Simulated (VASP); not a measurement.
# NaB3 under several levels and settings

Aim: see what NaB3 gives as the level of theory, the job and the settings change. The steps: rough relaxation of the start cell, second relaxation, reference run, band structure (r2SCAN0), total energy, forces and stress (PBEsol, through ASE), relaxing cell and atoms (BLYP, atoms displaced, through ASE), volume scan with SCAN, fit for SCAN and full relaxation (PBE + TS, cell strained, through ASE), changed input. The cell is generated by rule, not measured, and may not be a known phase.

Method: PBE; plane waves and PAW (Na_pv, B), in the first sound run; inputs show where later runs differ, in VASP 6.6.1.

### Step 1. Starting point

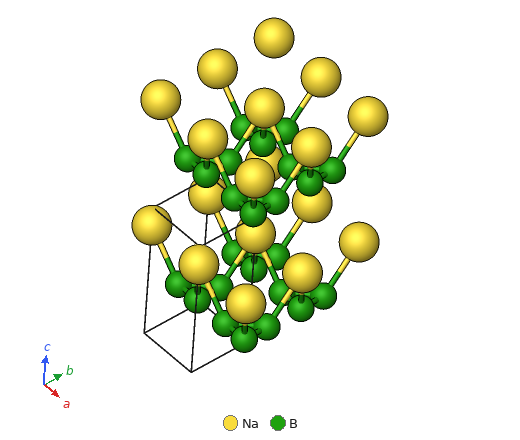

Start, viewed slightly off an axis; sodium yellow, boron green. 2×2×2 cells are drawn. Bonds to atoms that aren't drawn are left out. Some periodic images of atoms are drawn too.

### Step 2. Rough relaxation of the start cell

The start is only an estimate, so a cheap relaxation brings it near a minimum before any careful run. PBE, the usual starting point, adds the gradient of the density.

Contents of INCAR:

```
SYSTEM = NaB3
PREC = Normal
ENCUT = 420
EDIFF = 1E-05
NELM = 60
ISMEAR = -1
SIGMA = 0.05
LREAL = .FALSE.
ALGO = Fast
GGA = PE
NBANDS = 14
LORBIT = 11
LWAVE = .FALSE.
LCHARG = .FALSE.
KPAR = 2
IBRION = 2
NSW = 40
ISIF = 3
EDIFFG = -0.04
```

Contents of POSCAR:

```
NaB3
1.0
    3.3197615900      0.0000000000      0.0000000000
   -1.6598808000      2.8749978700      0.0000000000
    0.0000000000      0.0000000000      4.3692460100
Na B
1 3
Direct
    0.0000000000      0.0000000000      0.8590876900
    0.7995649300      0.2004350700      0.4654692900
    0.7995649300      0.5991298700      0.4654692900
    0.4008701300      0.2004350700      0.4654692900
```

Contents of KPOINTS:

```
Automatic mesh
0
Gamma
6 6 4
0 0 0
```

Potentials, in the order of the species: Na_pv and B (PBE family, release 64).

Run with:

```sh
$ mpirun -np 2 vasp_std
```

Numbers of over 12 decimals in the logs are rounded to 6 here.

Log:

```text
[banner, memory and clock lines left out]
running    2 mpi-ranks, on    1 nodes
 distrk:  each k-point on    1 cores,    2 groups
 distr:  one band on    1 cores,    1 groups

 POSCAR found type information on POSCAR NaB
 POSCAR found :  2 types and       4 ions
 LDA part: xc-table for (Slater+PW92), standard interpolation
 POSCAR, INCAR and KPOINTS ok, starting setup
 FFT: planning ... GRIDC
 FFT: planning ... GRID_SOFT
 FFT: planning ... GRID
 WAVECAR not read
 entering main loop
       N       E                     dE             d eps       ncg     rms          rms(c)
DAV:   1     0.833557207505E+02    0.83356E+02   -0.68744E+03   672   0.118E+03
DAV:   2    -0.162550987556E+02   -0.99611E+02   -0.89236E+02   774   0.276E+02
DAV:   3    -0.215989166816E+02   -0.53438E+01   -0.52642E+01   846   0.649E+01
DAV:   4    -0.216681209127E+02   -0.69204E-01   -0.69181E-01   720   0.774E+00
DAV:   5    -0.216692011131E+02   -0.10802E-02   -0.10802E-02   878   0.960E-01    0.116E+01
RMM:   6    -0.147771253585E+02    0.68921E+01   -0.58405E+00   672   0.127E+01    0.528E+00
RMM:   7    -0.134637588315E+02    0.13134E+01   -0.47739E+00   676   0.111E+01    0.165E+00
RMM:   8    -0.134439391378E+02    0.19820E-01   -0.30469E-01   675   0.385E+00    0.681E-01
RMM:   9    -0.134215117574E+02    0.22427E-01   -0.56530E-02   694   0.161E+00    0.169E-01
RMM:  10    -0.134225736478E+02   -0.10619E-02   -0.22404E-02   723   0.103E+00    0.146E-01
RMM:  11    -0.134219051690E+02    0.66848E-03   -0.20202E-03   743   0.432E-01    0.461E-02
RMM:  12    -0.134218691721E+02    0.35997E-04   -0.70346E-04   693   0.185E-01    0.140E-02
RMM:  13    -0.134218777509E+02   -0.85789E-05   -0.10725E-04   696   0.896E-02    0.483E-03
RMM:  14    -0.134218797552E+02   -0.20043E-05   -0.27738E-05   552   0.402E-02
   1 F= -.13421880E+02 E0= -.13418271E+02  d E =-.134219E+02
 curvature:   0.00 expect dE= 0.000E+00 dE for cont linesearch  0.000E+00
 trial: gam= 0.00000 g(F)=  0.484E+02 g(S)=  0.121E+02 ort = 0.000E+00 (trialstep = 0.100E+01)
 search vector abs. value=  0.605E+02
 bond charge predicted
       N       E                     dE             d eps       ncg     rms          rms(c)
DAV:   1     0.139469549269E+03    0.15289E+03   -0.30819E+03  1102   0.654E+02    0.921E+01
RMM:   2     0.144592150299E+03    0.51226E+01   -0.26097E+02   707   0.128E+02    0.689E+01
RMM:   3     0.101047636718E+03   -0.43545E+02   -0.20799E+02   750   0.105E+02    0.115E+02
RMM:   4     0.151563516618E+03    0.50516E+02   -0.50248E+01   688   0.503E+01    0.564E+01
RMM:   5     0.152559631351E+03    0.99611E+00   -0.69965E+00   713   0.226E+01    0.473E+01
RMM:   6     0.152367219498E+03   -0.19241E+00   -0.11505E+00   802   0.936E+00    0.456E+01
RMM:   7     0.155803491907E+03    0.34363E+01   -0.25119E+00   686   0.128E+01    0.323E+01
RMM:   8     0.155252833067E+03   -0.55066E+00   -0.92767E+00   742   0.206E+01    0.292E+01
RMM:   9     0.155226102630E+03   -0.26730E-01   -0.63892E-01   750   0.679E+00    0.290E+01
RMM:  10     0.152465479933E+03   -0.27606E+01   -0.98606E+00   858   0.269E+01    0.444E+01
RMM:  11     0.155893720531E+03    0.34282E+01   -0.14107E+00   677   0.101E+01    0.311E+01
RMM:  12     0.156805432086E+03    0.91171E+00   -0.20142E+00   728   0.101E+01    0.759E+00
RMM:  13     0.156829117122E+03    0.23685E-01   -0.16412E-01   692   0.441E+00    0.384E+00
RMM:  14     0.156664510879E+03   -0.16461E+00   -0.12709E-01   725   0.258E+00    0.103E+01
RMM:  15     0.156760741124E+03    0.96230E-01   -0.14994E-02   742   0.121E+00    0.870E+00
RMM:  16     0.156865648827E+03    0.10491E+00   -0.57464E-02   724   0.144E+00    0.107E+00
RMM:  17     0.156840344350E+03   -0.25304E-01   -0.12232E-02   715   0.821E-01    0.203E+00
RMM:  18     0.156818790199E+03   -0.21554E-01   -0.14661E-02   736   0.949E-01    0.462E+00
RMM:  19     0.156833897084E+03    0.15107E-01   -0.64963E-03   698   0.677E-01    0.172E+00
RMM:  20     0.156827117733E+03   -0.67794E-02   -0.19229E-03   728   0.518E-01    0.281E+00
RMM:  21     0.156832355910E+03    0.52382E-02   -0.43349E-03   720   0.430E-01    0.718E-01
RMM:  22     0.156831964328E+03   -0.39158E-03   -0.44266E-04   634   0.212E-01    0.764E-01
RMM:  23     0.156832515569E+03    0.55124E-03   -0.42906E-04   721   0.239E-01    0.570E-01
RMM:  24     0.156832844058E+03    0.32849E-03   -0.43429E-05   648   0.768E-02    0.555E-01
RMM:  25     0.156832788331E+03   -0.55727E-04   -0.64610E-05   636   0.538E-02    0.629E-01
RMM:  26     0.156832639539E+03   -0.14879E-03   -0.33588E-05   587   0.622E-02    0.516E-01
RMM:  27     0.156832720469E+03    0.80930E-04   -0.36371E-05   557   0.605E-02    0.480E-01
RMM:  28     0.156832709819E+03   -0.10650E-04   -0.21391E-04   787   0.157E-01    0.359E-01
RMM:  29     0.156832741395E+03    0.31576E-04   -0.22750E-04   770   0.161E-01    0.122E-01
RMM:  30     0.156832774193E+03    0.32798E-04   -0.52574E-05   608   0.762E-02    0.548E-02
RMM:  31     0.156832771691E+03   -0.25022E-05   -0.29148E-05   550   0.545E-02
   2 F= 0.15683277E+03 E0= 0.15684779E+03  d E =0.170255E+03
[... from here on, the cycles between the ionic steps are left out ...]
   3 F= -.17500738E+02 E0= -.17488999E+02  d E =-.407886E+01
   4 F= -.17516807E+02 E0= -.17504629E+02  d E =-.409493E+01
   5 F= -.17526084E+02 E0= -.17513984E+02  d E =-.410420E+01
   6 F= -.19228673E+02 E0= -.19214405E+02  d E =-.170259E+01
   7 F= -.19272980E+02 E0= -.19259230E+02  d E =-.174690E+01
   8 F= -.19371207E+02 E0= -.19357457E+02  d E =-.982267E-01
   9 F= -.19372736E+02 E0= -.19359023E+02  d E =-.997553E-01
  10 F= -.19381608E+02 E0= -.19367680E+02  d E =-.887228E-02
  11 F= -.19381860E+02 E0= -.19367851E+02  d E =-.912461E-02
  12 F= -.19387141E+02 E0= -.19372742E+02  d E =-.528054E-02
  13 F= -.19387713E+02 E0= -.19373163E+02  d E =-.585239E-02
  14 F= -.19387734E+02 E0= -.19373166E+02  d E =-.587379E-02
  15 F= -.19387749E+02 E0= -.19373146E+02  d E =-.588902E-02
  16 F= -.19387747E+02 E0= -.19373161E+02  d E =-.588648E-02
  17 F= -.19388047E+02 E0= -.19373472E+02  d E =-.299948E-03
 trial-energy change:   -0.000300  1 .order   -0.000244   -0.000957    0.000469
 step:   0.6196(harm=  0.5786)  dis= 0.00405  next Energy=   -19.388111 (dE=-0.365E-03)
 bond charge predicted
       N       E                     dE             d eps       ncg     rms          rms(c)
DAV:   1    -0.193881008647E+02   -0.54844E-04   -0.12070E-02   732   0.850E-01    0.331E-02
RMM:   2    -0.193880948381E+02    0.60266E-05   -0.24229E-04   675   0.132E-01    0.182E-02
RMM:   3    -0.193880907871E+02    0.40510E-05   -0.44316E-05   563   0.684E-02
  18 F= -.19388091E+02 E0= -.19373514E+02  d E =-.343965E-03
 curvature:  -0.47 expect dE=-0.539E-04 dE for cont linesearch -0.141E-04
 trial: gam= 0.05584 g(F)=  0.635E-04 g(S)=  0.517E-04 ort = 0.235E-03 (trialstep = 0.814E+00)
 search vector abs. value=  0.147E-03
 reached required accuracy - stopping structural energy minimisation
```

Wall time 46 s (2 MPI ranks of AMD EPYC 7R43, shared host); peak memory 0.2 GiB; 90 s of CPU time.

Lines that name or quote the potential files are left out of all logs, and their timing lines are given in words.

From OUTCAR (step 2):

```text
ion  position               nearest neighbor table
   1  0.000  0.000  0.859-   4 2.07   3 2.07   2 2.07
   2  0.800  0.200  0.465-   4 1.32   3 1.32   4 2.00   3 2.00   1 2.07
   3  0.800  0.599  0.465-   4 1.32   2 1.32   4 2.00   2 2.00   1 2.07
   4  0.401  0.200  0.465-   3 1.32   2 1.32   3 2.00   2 2.00   1 2.07

  LATTYP: Found a hexagonal cell.
 ALAT       =     3.3197615900
 C/A-ratio  =     1.3161324666

 Subroutine GETGRP returns: Found  6 space group operations
 (whereof  6 operations were pure point group operations)

The static configuration has the point symmetry C_3v.

 Found     24 irreducible k-points:

   k-points           NKPTS =     24   k-points in BZ     NKDIM =     24   number of bands    NBANDS=     14

   dimension x,y,z NGX =    18 NGY =   18 NGZ =   24
   dimension x,y,z NGXF=    36 NGYF=   36 NGZF=   48

   ENCUT  =  420.0 eV  30.87 Ry    5.56 a.u.   5.55  5.55  7.30*2*pi/ulx,y,z

   NELECT =      16.0000    total number of electrons

 k-points in reciprocal lattice and weights: Automatic mesh
   0.00000000  0.00000000  0.00000000       0.007
   0.16666667  0.00000000  0.00000000       0.042
   0.33333333  0.00000000  0.00000000       0.042
   0.50000000  0.00000000  0.00000000       0.021
   0.16666667  0.16666667  0.00000000       0.042
   0.33333333  0.16666667  0.00000000       0.083
   0.33333333  0.33333333  0.00000000       0.014
   0.00000000  0.00000000  0.25000000       0.014
   0.16666667  0.00000000  0.25000000       0.042
[...]
0.33333333  0.16666667  0.50000000       0.083
   0.33333333  0.33333333  0.50000000       0.014

 average (electrostatic) potential at core
       1 -47.5371       2 -29.0800       3 -29.0800       4 -29.0800

 E-fermi :   3.2632

 k-point     1 :       0.0000    0.0000    0.0000
  band No.  band energies     occupation
    ...
      5      -3.2320      2.00000
      6      -1.7031      2.00000
      7       2.2978      2.00000
      8       2.2978      2.00000
      9       2.8535      1.99945
     10       7.5106      0.00000
     11       7.5106      0.00000
     12      10.3183      0.00000
     13      10.3183      0.00000
     14      12.7223      0.00000

 k-point     2 :       0.1667    0.0000    0.0000
  band No.  band energies     occupation
    ...
      4      -9.1658      2.00000
      5      -3.6443      2.00000
      6      -1.2946      2.00000
      7       1.0932      2.00000
      8       2.0898      2.00000
      9       3.3398      0.35569
     10       8.1739      0.00000
     11       8.3063      0.00000
     12       8.6263      0.00000
     13       9.9077      0.00000
    ...

 k-point     3 :       0.3333    0.0000    0.0000
  band No.  band energies     occupation
    ...
      4      -8.2355      2.00000
      5      -4.8651      2.00000
      6      -0.3375      2.00000
      7      -0.1105      2.00000
      8       1.7476      2.00000
      9       4.6711      0.00000
     10       5.1761      0.00000
     11       9.2491      0.00000
     12       9.2960      0.00000
     13       9.7380      0.00000
    ...

  Total        0.0459519      0.0459519     -0.0078086     -0.0000000      0.0000000      0.0000000
  in kB        1.4658885      1.4658885     -0.2490995     -0.0000000      0.0000000      0.0000000
  external PRESSURE =       0.8942258 kB  Pullay stress =       0.0000000 kB

  energy-cutoff  :      420.00
  volume of cell :       50.22
      direct lattice vectors                 reciprocal lattice vectors
     3.422694444 -0.000000000  0.000000000     0.292167477  0.168682972  0.000000000
    -1.711347227  2.964140337 -0.000000000     0.000000000  0.337365943  0.000000000
    -0.000000000 -0.000000000  4.950465968    -0.000000000  0.000000000  0.202001187

 POSITION                                       TOTAL-FORCE (eV/Angst)
 -----------------------------------------------------------------------------------
     -0.00000     -0.00000      4.64659         0.000000     -0.000000      0.025645
      2.56585      0.49470      2.17305        -0.010469      0.006044     -0.008548
      1.71135      1.97475      2.17305         0.000000     -0.012089     -0.008548
      0.85684      0.49470      2.17305         0.010469      0.006044     -0.008548
 -----------------------------------------------------------------------------------
    total drift:                                0.000004     -0.000001      0.022304

  FREE ENERGIE OF THE ION-ELECTRON SYSTEM (eV)
  ---------------------------------------------------
  free  energy   TOTEN  =       -19.3880907871 eV

  energy  without entropy=      -19.3589377694  energy(sigma->0) =      -19.37351428

 reached required accuracy - stopping structural energy minimisation

 total charge
# of ion       s       p       d       tot
------------------------------------------
    1        0.075   5.991   0.000   6.066
    2        0.699   1.259   0.000   1.958
    3        0.699   1.259   0.000   1.958
    4        0.699   1.259   0.000   1.958
--------------------------------------------------
tot          2.173   9.769   0.000  11.942

[... 3 further parts left out ...]
```

The k-mesh is coarse for a metal. This relaxation is a rough one on cheap settings, only to bring the start near its minimum. After so large a change of volume the plane waves of the start cell no longer fit, so the final stress carries a basis-set error. The run keeps the 6 symmetry operations of its start, so it cannot find a distortion of lower symmetry.

Relaxation path:

```
step  energy less that of the first step (eV)  largest force (eV/Å)  pressure (GPa)  volume (Å³)
   1                                   0.0000               18.0257           65.66        41.70
   2                                 170.2547              401.9784          318.71        72.70
   3                                  -4.0789                7.3709           22.98        43.29
   4                                  -4.0949                7.4382           23.01        43.24
   5                                  -4.1042                7.4698           23.64        43.05
   6                                  -5.8068                0.4557           -7.83        54.51
   7                                  -5.8511                0.6389           -4.95        52.07
   8                                  -5.9493                0.3927            0.98        49.54
   9                                  -5.9509                0.3829            0.16        49.81
  10                                  -5.9597                0.2453            0.55        49.76
  11                                  -5.9600                0.2175            0.67        49.75
  12                                  -5.9653                0.0877            0.39        50.01
  13                                  -5.9658                0.0558            0.19        50.11
  14                                  -5.9659                0.0608            0.31        50.12
  15                                  -5.9659                0.0750            0.16        50.14
  16                                  -5.9659                0.0718            0.14        50.13
  17                                  -5.9662                0.0444           -0.10        50.26
  18                                  -5.9662                0.0256            0.09        50.22
```

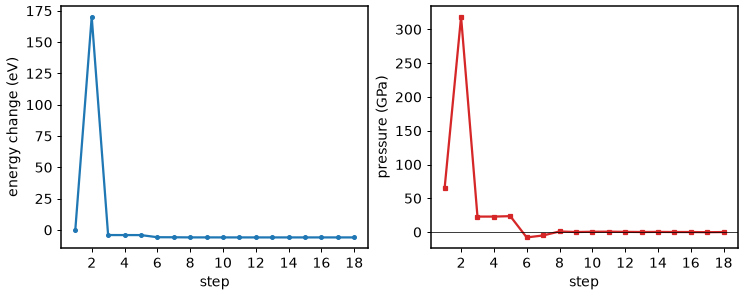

Energy and pressure along the relaxation.

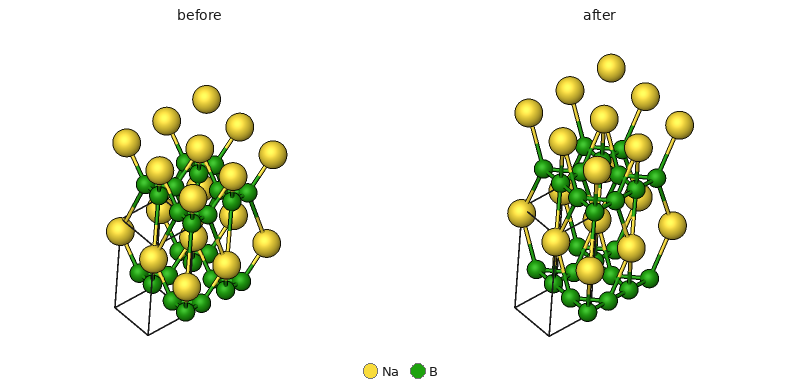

The structure before and after the relaxation, drawn at the same scale. Bonds to atoms that aren't drawn are left out.

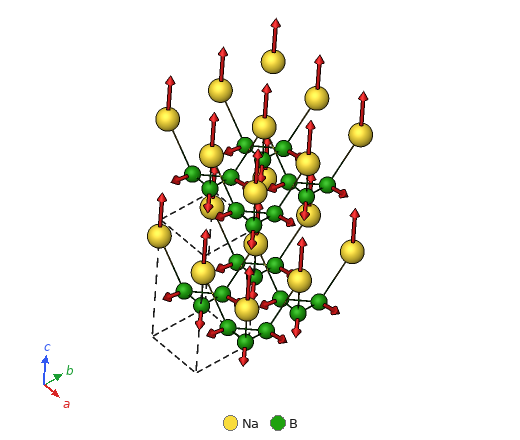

Displacements in the relaxation, exaggerated, measured against the changing cell; the longest in the cell stands for 0.39 Å. Bonds to atoms that aren't drawn are left out. 2×2×2 cells are drawn. Some periodic images of atoms are drawn too.

```
     cell as run  before  after   change
           a (Å)   3.320  3.423   +3.1 %
           b (Å)   3.320  3.423   +3.1 %
           c (Å)   4.369  4.950  +13.3 %
volume (Å³/atom)   10.43  12.56  +20.4 %
```

The atoms that moved most (Å, as changes of fractional coordinates times the final cell):

```
atom      dx      dy      dz  length
 Na1   0.000   0.000   0.394   0.394
  B2   0.172  -0.099  -0.131   0.238
  B3   0.000   0.199  -0.131   0.238
  B4  -0.172  -0.099  -0.131   0.238
```

Final coordinates:

```xyz
4
Lattice="3.4227 0.0000 0.0000 -1.7113 2.9641 0.0000 0.0000 0.0000 4.9505" Properties=species:S:1:pos:R:3 pbc="T T T"
Na    0.0000    0.0000    4.6466
B     2.5659    0.4947    2.1731
B     1.7113    1.9747    2.1731
B     0.8568    0.4947    2.1731
```

Numbers from this step:

| Quantity | Value |
| --- | --- |
| electrons | 16 |
| bands | 14 |
| irreducible k-points | 24 |
| symmetry operations | 6 |
| free energy (TOTEN) | -19.39 eV |
| energy at zero smearing | -19.37 eV |
| Fermi energy | 3.263 eV |
| pressure | 0.08942 GPa |
| metallic | yes |
| SCF cycles over all ionic steps | 130 |

It ends with a largest force of 0.026 eV/Å and a pressure of 0.09 GPa.

(Part 1 of 6 ends here.)

[Lines on the potential files, build, host, timing and source positions are cut from VASP's logs without a mark.]

[Logs are printed without paths, hosts, clocks, repeated set-up lines and the standing remarks that a program may print on its own settings, such as how far it seeks lower states.]

[Hosts, paths, dates, database ids (printed as entryN), source tags and the programs' standing remarks are cut or masked in the printed files.]

[A measured line is paired with the nearest computed mode of its activity, which favours agreement.]

[In band tables of VASP the shares of atoms and orbitals are scaled to a sum of 1 inside the atoms' spheres.]
